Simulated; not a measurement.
Input file:

```
crystal:
  periodic: [false, false, false]
  atoms:
    - {symbol: C, position_ang: [-0.287696, -0.142314, 2.009926]}
    - {symbol: C, position_ang: [1.388408, -1.138787, -0.399383]}
    - {symbol: Cl, position_ang: [-1.793892, -1.553346, -0.448032]}
    - {symbol: Si, position_ang: [-0.064162, -1.478216, 0.724217]}
    - {symbol: H, position_ang: [-1.168557, -0.339931, 2.640265]}
    - {symbol: H, position_ang: [0.596485, -0.084347, 2.666475]}
    - {symbol: H, position_ang: [-0.424838, 0.840791, 1.531859]}
    - {symbol: H, position_ang: [0.072367, -2.815516, 1.372291]}
    - {symbol: H, position_ang: [2.327528, -1.113133, 0.178192]}
    - {symbol: H, position_ang: [1.271217, -0.167817, -0.906663]}
    - {symbol: H, position_ang: [1.484176, -1.917070, -1.172298]}
basis:
  gaussian: {orbitals: def2-TZVPD}
hamiltonian: {xc: pbe0}
output: {forces: true, orbitals: {seedname: orbitals}}
```

Launched as:

```sh
dft run input.yaml --threads 2 --pin off --max-ram 4350MiB --events-out events.jsonl --progress --plain --runs-dir runs
```

Geometry: r2SCAN-D4/def2-SVP.

These are results of isolated molecule in a Gaussian basis; Kohn-Sham density functional theory, functional PBE0, not measurements.

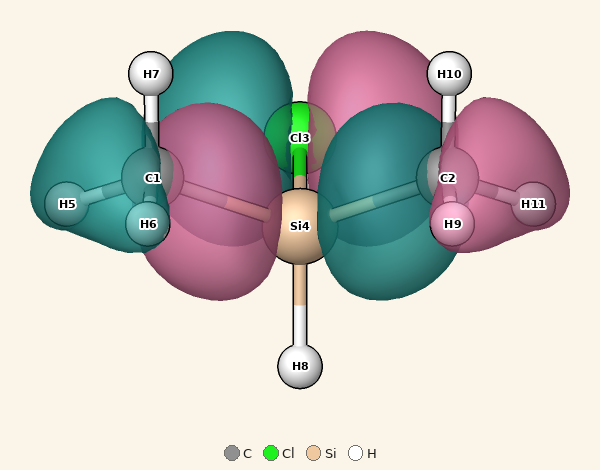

C2H7ClSi (SMILES C[SiH](C)Cl). The HOMO at ±0.1 Å⁻³ᐟ² (teal and pink are the two phases), seen from one side.

Describe this orbital and give its energy.

Answer. It lies mainly on Cl3 (about 50 %), C1 (about 15 %), C2 (about 15 %) and Si4 (about 15 %). Its energy is −8.55 eV.

Time and hardware: the run behind this (11 atoms in its input) took 27 s of wall time on 2 threads of AMD EPYC (Zen 3). The host was shared, and the program was a development build.
